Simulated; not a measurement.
# Simulated scanning tunnelling microscopy of Pt(321)

Constant-current images of Pt(321), simulated with PBE-D3(BJ), 14 × 10 k-points in the plane, at a sample bias of −1 V and +1 V. Heights count from the topmost atom.

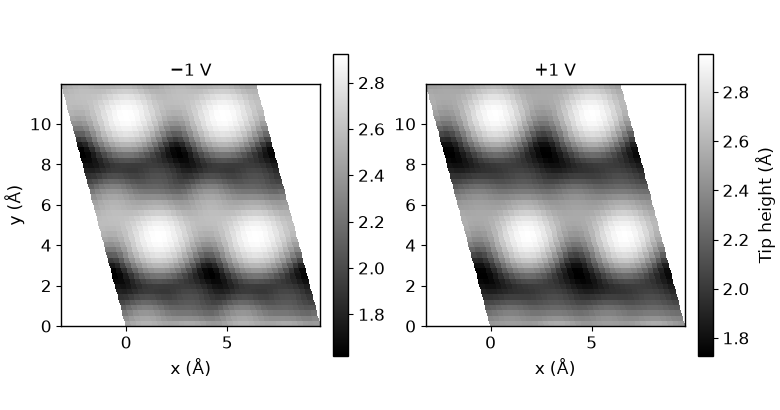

At −1 V, where electrons tunnel out of filled states of the sample, the tip stands highest over a Pt atom of the outermost layer, and its height varies by 1.30 Å. At +1 V, where electrons tunnel into empty states of the sample, the tip stands highest over a Pt atom of the outermost layer, and its height varies by 1.22 Å. Both polarities show the maximum at the same kind of site. The images rest on the density of states at the tip's centre (Tersoff–Hamann), without a real tip's shape or forces.

Run time: 5.9 min on 8 threads of Arm Neoverse V2, shared host (SCF and DOS, PBE-D3(BJ), Pt, 18 atoms, k-mesh 14×10×1, cutoff 420 eV).
